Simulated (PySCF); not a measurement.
```xyz
13

C     0.5719   -1.0668   -0.7076
C     1.1923    0.2811   -0.6350
Si   -0.1455    1.3742    0.1831
C    -0.9812   -0.1927    0.9099
N    -0.6576   -1.1958   -0.0716
H     0.7170   -1.7099   -1.5610
H     1.5346    0.6196   -1.6152
H     2.0825    0.2662    0.0067
H     0.3417    2.2831    1.2203
H    -1.0360    2.0471   -0.7635
H    -0.5766   -0.4357    1.9024
H    -2.0667   -0.1335    1.0114
H    -0.9809   -2.1364    0.1024
```

Geometry: GFN2-xTB.

Theory: UKS B3LYP, pcH-1 on C H N Si, non-relativistic, mean-field spin-orbit, GIAO (PySCF 2.14.0, density-fitted response routines).

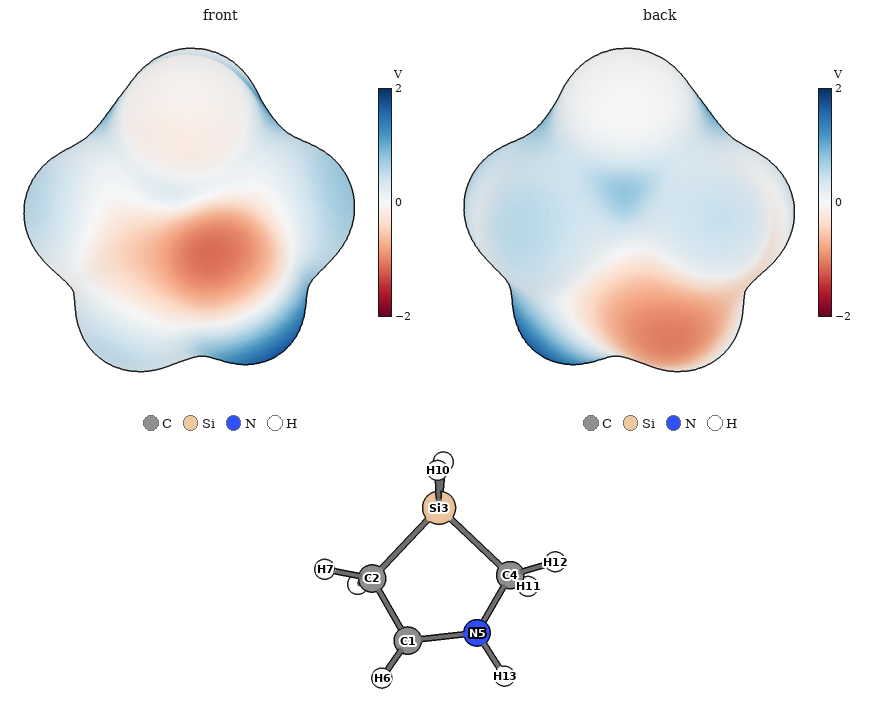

C3H8NSi (SMILES [CH]1C[SiH2]CN1) (doublet). The electrostatic potential painted on the density surface at 0.002 e/bohr³, seen from the front and from behind; the colour scale runs from red (negative) to blue (positive). The bare structure is drawn below in the same view.

Which sites attract a positive test charge, and which a negative one?

Answer. A positive charge is drawn to the negative regions and a negative charge to the positive ones. The most negative region (about −1.1 V) lies over N5, the most positive (about +1.6 V) over H13. N5 is a likely acceptor of a hydrogen bond.

The PySCF run behind this (13 atoms in its input) took 45 s of wall time on one thread of Arm Neoverse V1, with a peak memory of 0.84 GiB. The host was shared with other jobs, which can slow a run.
